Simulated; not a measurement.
# BiP (model cell, started as zinc blende): following an unstable mode, part 2 of 3

Aim: this structure of BiP (model cell, started as zinc blende) is to be tested for unstable modes, and one is followed downhill.

DFT r2SCAN, scalar-relativistic, plane waves, PAW.

So far, highest frequency on the path or at a solved wavevector (cm⁻¹): step 2 (the dispersion) 226. Also lowest frequency on the path (cm⁻¹): step 2 -59.5.

The structure was built from a prototype and need not be the compound's stable phase.

### 6. Relaxation from the frozen mode

Starting from the lowest point found, all atoms and the cell are let go, so that strain and other modes of the same symmetry can join in.

Contents of input.yaml:

```yaml
crystal:
  lattice:
    - [0.0, -3.2326122068, -3.2326122068]
    - [0.0, 3.2326122068, -3.2326122068]
    - [6.4652244135, 0.0, 0.0]
  atoms:
    - { symbol: Bi, position: [0.5063308773, 0.5, 0.5] }
    - { symbol: Bi, position: [-0.0063308773, 0.0, 0.0] }
    - { symbol: P, position: [0.0306238246, 0.5, 0.75] }
    - { symbol: P, position: [0.4693761754, 0.0, 0.25] }
kpoints:
  mp_grid: { grid: [10, 10, 8] }
hamiltonian:
  xc: r2scan
scf:
  occupations: { method: methfessel_paxton, width: 0.2 }
output:
  forces: true
  stress: true
  eigenvalues: true
  write_density: true
  write_potential: true
  elf: true
  volumetric_format: npy
relax:
  adjacent_minimum: "off"
  f_tol: 0.002
  max_steps: 120
  cell: { stress_tol: 0.03 }
```

Launch:

```sh
> dft run input.yaml --threads 4 --pin off --max-ram 7168MiB --backend cpu --events-out ev --progress --plain --runs-dir out
```

Numbers of over 12 decimals in the logs are rounded to 6 here.

What it wrote:

```text
[...]
Crystal: 4 atoms, lattice volume = 135.120 Å³
Basis set: ecut = 500 eV, 3411 PW (Γ), exchange–correlation on 144×144×192 points (64 copies of the dense FFT grid, shifted against one another)
Bands: 24, of which v1, the nominal top of the filled ones, is band 20 counted from 1 (19 counted from 0)
Symmetry: 4 space group operations
[...]
k-points: 180 of 800 (time reversal used)
[...]
SCF iter   1: F=—  HF=-26338.781534 eV  |F-HF|=—  |Δ(HF+E_count)|=         —  Δρ=3.21e-3  dr2=1.33e-2  dr2_τ=5.85e-3  ethr=1.77e-3  ⟨swp⟩=6.1  Hψ=19839  notcnv=0
[...]
SCF iter   7: F=-26338.789376 eV  HF=-26338.789376 eV  |F-HF|=2.33e-10  |Δ(HF+E_count)|=   1.56e-8  S|Δr|=    0.00e0  Δρ=1.37e-6  dr2=4.58e-9  dr2_τ=2.50e-10  ethr=2.50e-10  ⟨swp⟩=13.2  Hψ=37420  notcnv=0
SCF 1 converged in 7 iterations: F = -26338.789376 eV  dr2 = 4.58e-9
[...]
relax step   1: F+E_penalty+E_count = -26338.78937573 eV  Δ(F+E_penalty+E_count) = +0.000e0 eV  max|allowed force component| = 8.941e-2 eV/Å  Δτ_max = 0.0000 Å  P = +0.009 GPa  Ω = 135.120 Å³  (7 SCF iters, dr2 threshold 1.00e-7 eV, accepted)
Crystal: 4 atoms, lattice volume = 134.661 Å³
Basis set: ecut = 500 eV, 3415 PW (Γ), exchange–correlation on 144×144×192 points (64 copies of the dense FFT grid, shifted against one another)
[...]
SCF iter   7: F=-26338.801548 eV  HF=-26338.801549 eV  |F-HF|=2.16e-8  |Δ(HF+E_count)|=   8.44e-8  S|Δr|=    0.00e0  Δρ=6.60e-6  dr2=6.04e-8  dr2_τ=1.26e-9  ethr=1.00e-9  ⟨swp⟩=13.2  Hψ=39958  notcnv=0
SCF 2 converged in 7 iterations: F = -26338.801548 eV  dr2 = 6.04e-8
relax step   2: F+E_penalty+E_count = -26338.80154849 eV  Δ(F+E_penalty+E_count) = -1.217e-2 eV  max|allowed force component| = 6.891e-2 eV/Å  Δτ_max = 0.0707 Å  P = -0.192 GPa  Ω = 134.661 Å³  energy of the carried Pulay correction = +5.086e-5 eV  (7 SCF iters, dr2 threshold 4.00e-7 eV, accepted)
Crystal: 4 atoms, lattice volume = 133.519 Å³
Basis set: ecut = 500 eV, 3383 PW (Γ), exchange–correlation on 144×144×192 points (64 copies of the dense FFT grid, shifted against one another)
[...]
SCF iter   6: F=-26338.814009 eV  HF=-26338.814009 eV  |F-HF|=1.59e-7  |Δ(HF+E_count)|=   4.51e-7  S|Δr|=    0.00e0  Δρ=2.14e-5  dr2=2.95e-7  dr2_τ=7.50e-9  ethr=1.00e-9  ⟨swp⟩=14.8  Hψ=42459  notcnv=0
SCF 3 converged in 6 iterations: F = -26338.814009 eV  dr2 = 2.95e-7
[...]
relax step   3: F+E_penalty+E_count = -26338.81400908 eV  Δ(F+E_penalty+E_count) = -1.246e-2 eV  max|allowed force component| = 8.839e-2 eV/Å  Δτ_max = 0.0801 Å  P = -0.340 GPa  Ω = 133.519 Å³  energy of the carried Pulay correction = +1.779e-4 eV  (6 SCF iters, dr2 threshold 4.00e-7 eV, accepted)
[... from here on, the SCF cycles and remarks between the steps are left out ...]
relax step   4: F+E_penalty+E_count = -26338.86611778 eV  Δ(F+E_penalty+E_count) = -5.211e-2 eV  max|allowed force component| = 4.744e-2 eV/Å  Δτ_max = 0.1952 Å  P = -1.053 GPa  Ω = 129.872 Å³  energy of the carried Pulay correction = +5.912e-4 eV  (7 SCF iters, dr2 threshold 4.00e-7 eV, accepted)
relax step   5: F+E_penalty+E_count = -26338.94027419 eV  Δ(F+E_penalty+E_count) = -7.416e-2 eV  max|allowed force component| = 8.560e-2 eV/Å  Δτ_max = 0.1289 Å  P = -0.799 GPa  Ω = 123.959 Å³  energy of the carried Pulay correction = +1.286e-3 eV  (7 SCF iters, dr2 threshold 4.00e-7 eV, accepted)
relax step   6: F+E_penalty+E_count = -26339.00392791 eV  Δ(F+E_penalty+E_count) = -6.365e-2 eV  max|allowed force component| = 1.777e-1 eV/Å  Δτ_max = 0.1088 Å  P = +0.102 GPa  Ω = 117.302 Å³  energy of the carried Pulay correction = +2.107e-3 eV  (7 SCF iters, dr2 threshold 4.00e-7 eV, accepted)
relax step   7: F+E_penalty+E_count = -26339.02510954 eV  Δ(F+E_penalty+E_count) = -2.118e-2 eV  max|allowed force component| = 1.207e-1 eV/Å  Δτ_max = 0.1938 Å  P = -0.433 GPa  Ω = 111.803 Å³  energy of the carried Pulay correction = +2.819e-3 eV  (8 SCF iters, dr2 threshold 4.00e-7 eV, accepted)
relax step   8: F+E_penalty+E_count = -26338.96049198 eV  Δ(F+E_penalty+E_count) = +6.462e-2 eV  max|allowed force component| = 5.713e-1 eV/Å  Δτ_max = 0.1282 Å  P = +3.998 GPa  Ω = 107.044 Å³  energy of the carried Pulay correction = +3.462e-3 eV  (7 SCF iters, dr2 threshold 4.00e-7 eV, rejected (line search))
relax step   9: F+E_penalty+E_count = -26339.07118783 eV  Δ(F+E_penalty+E_count) = -4.608e-2 eV  max|allowed force component| = 8.912e-2 eV/Å  Δτ_max = 0.0970 Å  P = +0.342 GPa  Ω = 106.978 Å³  energy of the carried Pulay correction = +3.471e-3 eV  (12 SCF iters, accepted)
relax step  10: F+E_penalty+E_count = -26339.08824369 eV  Δ(F+E_penalty+E_count) = -1.706e-2 eV  max|allowed force component| = 4.750e-2 eV/Å  Δτ_max = 0.0694 Å  P = +0.005 GPa  Ω = 104.926 Å³  energy of the carried Pulay correction = +3.756e-3 eV  (6 SCF iters, dr2 threshold 4.00e-7 eV, accepted)
relax step  11: F+E_penalty+E_count = -26339.11861076 eV  Δ(F+E_penalty+E_count) = -3.037e-2 eV  max|allowed force component| = 3.914e-2 eV/Å  Δτ_max = 0.0821 Å  P = +0.219 GPa  Ω = 102.118 Å³  energy of the carried Pulay correction = +4.154e-3 eV  (7 SCF iters, dr2 threshold 4.00e-7 eV, accepted)
relax step  12: F+E_penalty+E_count = -26339.11631887 eV  Δ(F+E_penalty+E_count) = +2.292e-3 eV  max|allowed force component| = 5.487e-2 eV/Å  Δτ_max = 0.1394 Å  P = +1.820 GPa  Ω = 97.287 Å³  energy of the carried Pulay correction = +4.861e-3 eV  (7 SCF iters, dr2 threshold 4.00e-7 eV, rejected (line search))
relax step  13: F+E_penalty+E_count = -26339.13698988 eV  Δ(F+E_penalty+E_count) = -1.838e-2 eV  max|allowed force component| = 3.891e-2 eV/Å  Δτ_max = 0.0407 Å  P = +0.251 GPa  Ω = 101.077 Å³  energy of the carried Pulay correction = +4.304e-3 eV  (12 SCF iters, accepted)
relax step  14: F+E_penalty+E_count = -26339.15750646 eV  Δ(F+E_penalty+E_count) = -2.052e-2 eV  max|allowed force component| = 1.702e-2 eV/Å  Δτ_max = 0.0493 Å  P = +0.355 GPa  Ω = 99.958 Å³  energy of the carried Pulay correction = +4.466e-3 eV  (6 SCF iters, dr2 threshold 4.00e-7 eV, accepted)
relax step  15: F+E_penalty+E_count = -26339.16409849 eV  Δ(F+E_penalty+E_count) = -6.592e-3 eV  max|allowed force component| = 2.373e-3 eV/Å  Δτ_max = 0.0416 Å  P = -0.249 GPa  Ω = 100.424 Å³  energy of the carried Pulay correction = +4.398e-3 eV  (7 SCF iters, dr2 threshold 4.00e-7 eV, accepted)
relax step  16: F+E_penalty+E_count = -26339.16281698 eV  Δ(F+E_penalty+E_count) = +1.282e-3 eV  max|allowed force component| = 2.164e-2 eV/Å  Δτ_max = 0.0542 Å  P = +0.611 GPa  Ω = 99.023 Å³  energy of the carried Pulay correction = +4.603e-3 eV  (6 SCF iters, dr2 threshold 4.00e-7 eV, rejected (line search))
relax step  17: F+E_penalty+E_count = -26339.16454135 eV  Δ(F+E_penalty+E_count) = -4.429e-4 eV  max|allowed force component| = 4.793e-2 eV/Å  Δτ_max = 0.0293 Å  P = -0.003 GPa  Ω = 99.996 Å³  energy of the carried Pulay correction = +4.461e-3 eV  (11 SCF iters, accepted)
relax step  18: F+E_penalty+E_count = -26339.15945535 eV  Δ(F+E_penalty+E_count) = +5.086e-3 eV  max|allowed force component| = 8.219e-2 eV/Å  Δτ_max = 0.0956 Å  P = +0.793 GPa  Ω = 98.820 Å³  energy of the carried Pulay correction = +4.633e-3 eV  (8 SCF iters, dr2 threshold 1.44e-7 eV, rejected (line search))
relax step  19: F+E_penalty+E_count = -26339.16572059 eV  Δ(F+E_penalty+E_count) = -1.179e-3 eV  max|allowed force component| = 4.184e-3 eV/Å  Δτ_max = 0.0265 Å  P = -0.025 GPa  Ω = 99.848 Å³  energy of the carried Pulay correction = +4.482e-3 eV  (12 SCF iters, accepted)
relax step  20: F+E_penalty+E_count = -26339.16599557 eV  Δ(F+E_penalty+E_count) = -2.750e-4 eV  max|allowed force component| = 2.424e-3 eV/Å  Δτ_max = 0.0253 Å  P = -0.003 GPa  Ω = 99.792 Å³  energy of the carried Pulay correction = +4.491e-3 eV  (10 SCF iters, dr2 threshold 3.65e-8 eV, accepted)
relax step  21: F+E_penalty+E_count = -26339.16607711 eV  Δ(F+E_penalty+E_count) = -8.154e-5 eV  max|allowed force component| = 7.046e-4 eV/Å  Δτ_max = 0.0311 Å  P = +0.049 GPa  Ω = 99.706 Å³  energy of the carried Pulay correction = +4.503e-3 eV  (10 SCF iters, dr2 threshold 3.67e-10 eV, accepted)
relax step  22: F+E_penalty+E_count = -26339.16609024 eV  Δ(F+E_penalty+E_count) = -1.313e-5 eV  max|allowed force component| = 6.353e-4 eV/Å  Δτ_max = 0.0040 Å  P = +0.000 GPa  Ω = 99.762 Å³  energy of the carried Pulay correction = +4.495e-3 eV  (6 SCF iters, dr2 threshold 3.40e-8 eV, accepted)
relax step  23: F+E_penalty+E_count = -26339.16609332 eV  Δ(F+E_penalty+E_count) = -3.077e-6 eV  max|allowed force component| = 1.136e-4 eV/Å  Δτ_max = 0.0035 Å  P = -0.001 GPa  Ω = 99.761 Å³  energy of the carried Pulay correction = +4.495e-3 eV  (10 SCF iters, accepted)
Basis set: ecut = 500 eV, 2515 PW (Γ), exchange–correlation on 120×120×200 points (64 copies of the dense FFT grid, shifted against one another)
[...]
SCF iter   6: F=-26339.164376 eV  HF=-26339.164376 eV  |F-HF|=0.00e0  |Δ(HF+E_count)|=  1.64e-10  S|Δr|=    0.00e0  Δρ=1.08e-7  dr2=1.22e-11  dr2_τ=1.43e-12  ethr=1.00e-12  ⟨swp⟩=7.0  Hψ=28403  notcnv=0
SCF 24 converged in 6 iterations: F = -26339.164376 eV  dr2 = 1.22e-11
relax step  24: F+E_penalty+E_count = -26339.16437559 eV  Δ(F+E_penalty+E_count) = +1.718e-3 eV  max|allowed force component| = 1.136e-4 eV/Å  Δτ_max = 0.0000 Å  P = -0.016 GPa  Ω = 99.761 Å³  stress off target by 2.02e-2 GPa  SCF on the basis re-selected at this cell (its energy is not comparable with the rows above)  (6 SCF iters)
basis re-selected at this cell: Δ(F+E_penalty+E_count) = +1.718e-3 eV, ΔP = -0.014 GPa vs the last step (what re-selecting the basis moved, of the pressure what is left beyond the Pulay correction that the steps carried, after the strain that the cell walked since its last selection, with what the two solves' SCF thresholds leave and, on support functions, any second-order correction that the steps lacked; it is no measure of the basis error at this ecutwfc). The dense FFT grid was sized anew with the basis: this SCF ran on 30×30×50 points, the steps before it on 36×36×48, so part of this shift can come from that change (see relax.cell in the input reference). [rest of the remark cut]
SCF converged after 6 iterations
[...]
Free energy (F): -26339.164376 eV
[...]
Internal energy: -26339.164172 eV  (E = F + TS)
E sigma→0 (E₀):  -26339.164325 eV
Entropy (-TS):   -0.000204 eV (-0.051 meV/atom)
Fermi energy:    9.898347 eV
[...]
--- Forces (eV/Å), atoms counted from 1 ---
  atom   1  Bi    -0.00001197    -0.00004746    -0.00004746
  atom   2  Bi    -0.00001197     0.00004746     0.00004746
  atom   3  P      0.00001281    -0.00011357    -0.00011357
  atom   4  P      0.00001281     0.00011357     0.00011357
  max |Σ_I F_I| component: 1.68e-6 eV/Å
--- Stress (GPa, compression-positive) ---
       -0.007750       0.000000      -0.000000
        0.000000      -0.019408       0.000796
       -0.000000       0.000796      -0.019408
  P = ⅓ Tr σ = -0.0155 GPa (-0.155 kbar)
--- Band table (eV; the first three rows and the last of 180) ---
  k-point 0: bands = [... 16 lower, 7.7340, 8.4774, 8.5138, 9.1363, 12.0059, 12.0974, 12.4973, 12.5301]
  k-point 1: bands = [... 16 lower, 7.7571, 8.3713, 8.4676, 8.9900, 11.9360, 12.3067, 12.3931, 12.6565]
  k-point 2: bands = [... 16 lower, 7.8240, 8.1035, 8.3508, 8.6465, 11.7938, 12.1010, 12.8373, 13.0763]
  k-point 179: bands = [... 16 lower, 4.7563, 4.7563, 9.1841, 9.1841, 10.2665, 10.2665, 12.5135, 12.5135]
--- Relaxed structure (23 steps of the walk, 19 accepted, 1 SCFs on fresh bases) ---
  F+E_penalty+E_count = -26339.16437559 eV   max|allowed force component| = 1.136e-4 eV/Å   (the final SCF, on the basis selected at the relaxed cell)
  cell:  # Å, volume = 99.7607 Å³
    - [0, -2.651739, -2.651739]
    - [0, 2.778221, -2.778221]
    - [6.770675, 0, 0]
  atoms:
    - { symbol: Bi, position: [0.749838, 0.500000, 0.458148] }
    - { symbol: Bi, position: [-0.249838, 0.0, -0.041852] }
    - { symbol: P, position: [0.249965, 0.5, 0.791852] }
    - { symbol: P, position: [0.250035, 0.0, 0.291852] }
```

It took 14 min on 4 threads of Arm Neoverse V2, shared host; peak memory 1.2 GiB.

The steps of the relaxation (22 of 24):

| step | energy less that of the first step (eV) | largest force component (eV/Å) | pressure (GPa) | volume (Å³) |
| --- | --- | --- | --- | --- |
| 1 | 0.0000 | 0.0894 | 0.01 | 135.12 |
| 2 | -0.0122 | 0.0689 | -0.19 | 134.66 |
| 3 | -0.0246 | 0.0884 | -0.34 | 133.52 |
| 4 | -0.0767 | 0.0474 | -1.05 | 129.87 |
| 5 | -0.1509 | 0.0856 | -0.80 | 123.96 |
| 6 | -0.2146 | 0.1777 | 0.10 | 117.30 |
| 8 | -0.1711 | 0.5713 | 4.00 | 107.04 |
| 9 | -0.2818 | 0.0891 | 0.34 | 106.98 |
| 10 | -0.2989 | 0.0475 | 0.00 | 104.93 |
| 11 | -0.3292 | 0.0391 | 0.22 | 102.12 |
| 12 | -0.3269 | 0.0549 | 1.82 | 97.29 |
| 13 | -0.3476 | 0.0389 | 0.25 | 101.08 |
| 14 | -0.3681 | 0.0170 | 0.36 | 99.96 |
| 15 | -0.3747 | 0.0024 | -0.25 | 100.42 |
| 16 | -0.3734 | 0.0216 | 0.61 | 99.02 |
| 17 | -0.3752 | 0.0479 | 0.00 | 100.00 |
| 19 | -0.3763 | 0.0042 | -0.02 | 99.85 |
| 20 | -0.3766 | 0.0024 | 0.00 | 99.79 |
| 21 | -0.3767 | 0.0007 | 0.05 | 99.71 |
| 22 | -0.3767 | 0.0006 | 0.00 | 99.76 |
| 23 | -0.3767 | 0.0001 | 0.00 | 99.76 |
| 24* | -0.3750 | 0.0001 | -0.02 | 99.76 |

Relaxation steps marked * repeat the geometry before them on a plane-wave basis chosen anew for their cell, so energy and pressure can jump there. Other such steps can lie between the rows shown. Relaxation steps 8, 12, 16, 18 were tried and not accepted.

The run keeps the 4 symmetry operations that it works with, so distortions that break them were not tested.

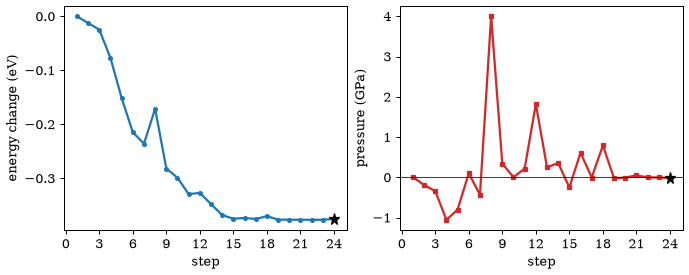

Energy and pressure along the relaxation. Stars mark steps on a basis chosen anew.

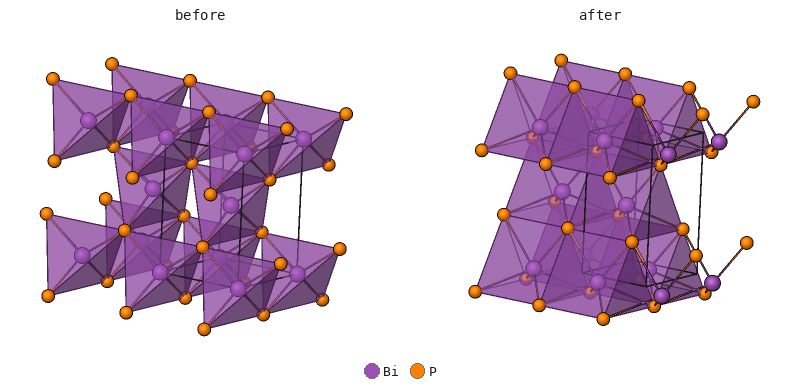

The structure before and after the relaxation, drawn at the same scale.

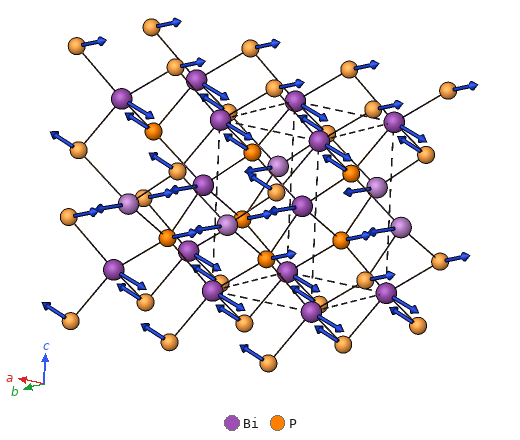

Displacements in the relaxation, exaggerated, measured against the changing cell; the longest in the cell stands for 0.96 Å. 2×1×1 cells are drawn. Some periodic images of atoms are drawn too.

| cell as run | before | after | change |
| --- | --- | --- | --- |
| a (Å) | 4.572 | 3.750 | -18.0 % |
| b (Å) | 4.572 | 3.929 | -14.1 % |
| c (Å) | 6.465 | 6.771 | +4.7 % |
| volume (Å³/atom) | 33.78 | 24.94 | -26.2 % |

The atoms that moved most (Å, as changes of fractional coordinates times the final cell):

| atom | dx | dy | dz | length |
| --- | --- | --- | --- | --- |
| Bi2 | -0.283 | 0.646 | 0.646 | 0.956 |
| Bi1 | -0.283 | -0.646 | -0.646 | 0.956 |
| P3 | 0.283 | -0.582 | -0.582 | 0.870 |
| P4 | 0.283 | 0.582 | 0.582 | 0.870 |

Final coordinates:

```
Bi P
1.0
     0.00000   -2.65174   -2.65174
     0.00000    2.77822   -2.77822
     6.77067    0.00000    0.00000
Bi P
2 2
Direct
  0.74984 0.50000 0.45815
  0.75016 0.00000 0.95815
  0.24997 0.50000 0.79185
  0.25003 0.00000 0.29185
```

Numbers from this step:

```yaml
pressure: -0.01552 GPa
volume_per_atom: 24.94 Å³
```

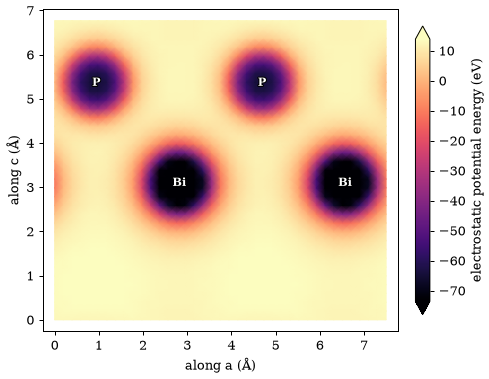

Electrostatic potential energy in the ac plane at fractional y = 0.500, with atoms of Bi and P within 0.2 Å of it. With pseudopotentials it is smooth inside the atoms' cores, unlike the true potential.

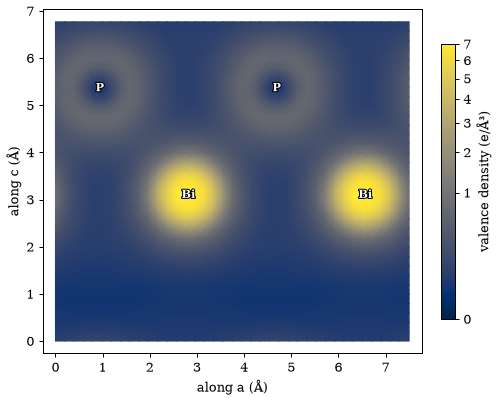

Valence density in the ac plane at fractional y = 0.500, with atoms of Bi and P within 0.2 Å of it. It is the smooth field of the valence electrons, not physical close to the nuclei. The colour scale is stretched toward low values.

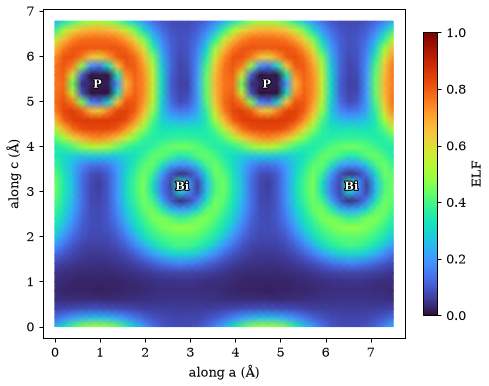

ELF in the ac plane at fractional y = 0.500, with atoms of Bi and P within 0.2 Å of it. It is the smooth field of the valence electrons, not physical close to the nuclei.

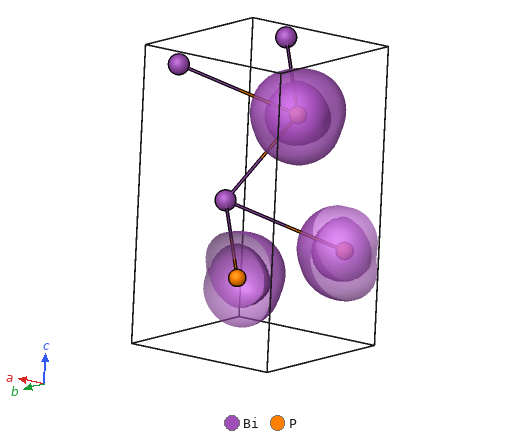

Surface of ELF = 0.78.

The distorted start has space group Pmn2_1; the relaxation ends in Amm2.

[end of part 2 of 3]

[Logs are printed without paths, hosts, clocks, repeated set-up lines and the standing remarks that a program may print on its own settings, such as how far it seeks lower states.]

[Hosts, paths, dates, database ids (printed as entryN), source tags and the programs' standing remarks are cut or masked in the printed files.]
